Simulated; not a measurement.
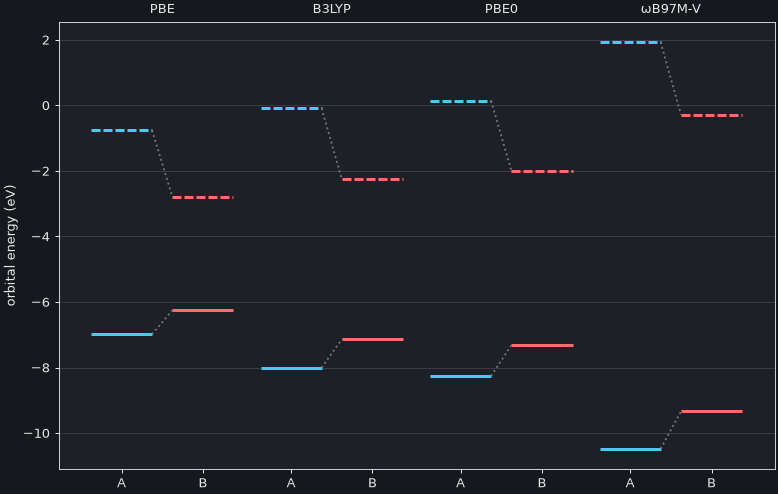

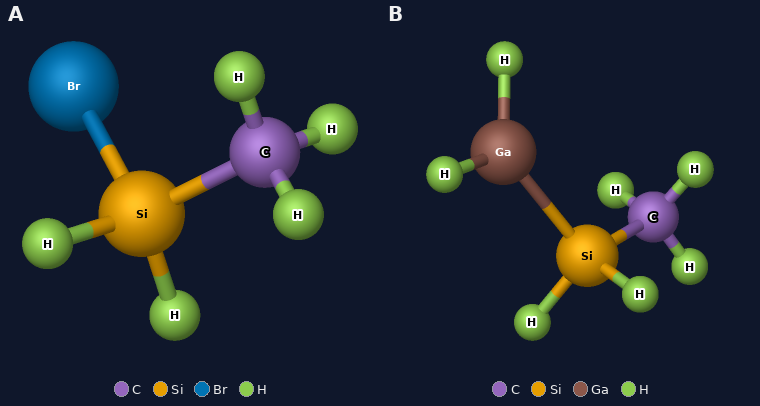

One change: A, CH₅BrSi (SMILES C[SiH2]Br), becomes B, CH₇GaSi (SMILES C[SiH2][GaH2]). Br on Si is replaced by GaH₂. HOMO (solid) and LUMO (dashed) computed in def2-TZVPP at PBE0-D4/def2-TZVP geometries, both minima by their frequencies, gas phase. Empty levels above zero depend strongly on the basis.

> What does the change do to HOMO and LUMO?

PBE: the HOMO rises by 0.73 eV, the LUMO falls by 2.03 eV, and the separation goes from 6.22 to 3.46 eV. B3LYP: the HOMO rises by 0.88 eV, the LUMO falls by 2.17 eV, and the separation goes from 7.92 to 4.87 eV. PBE0: the HOMO rises by 0.94 eV, the LUMO falls by 2.13 eV, and the separation goes from 8.39 to 5.31 eV. ωB97M-V: the HOMO rises by 1.14 eV, the LUMO falls by 2.21 eV, and the separation goes from 12.40 to 9.05 eV.

> Do the functionals agree on the effect?

They agree on the direction for both levels; the HOMO shift lies between 0.73 and 1.14 eV and the LUMO shift between −2.21 and −2.03 eV, while the separations themselves differ by up to 6.2 eV between functionals.
